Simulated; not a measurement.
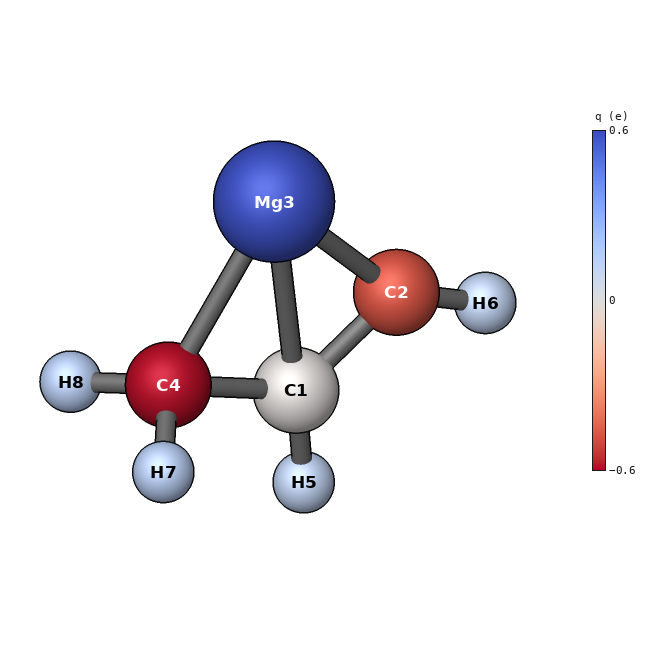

Atoms are coloured by their Mulliken charges. The geometry was computed by an optimisation with PBE0-D4/def2-TZVP. No frequency run is at hand to confirm it as a minimum. Level of theory: RKS PBE0-D4/def2-TZVP.

List the Mulliken charges.

| atom | value (e) |
| --- | --- |
| C1 | −0.01 |
| C2 | −0.47 |
| Mg3 | 0.58 |
| C4 | −0.58 |
| H5 | 0.11 |
| H6 | 0.11 |
| H7 | 0.13 |
| H8 | 0.13 |

Mulliken values depend strongly on the basis set and can even reverse the polarity of a bond.

Timing: the PBE0-D4/def2-TZVP run behind this (8 atoms in its input) needed 27 s of wall time on 2 threads of Arm Neoverse V2. The host was shared with other jobs. The program was a development build.
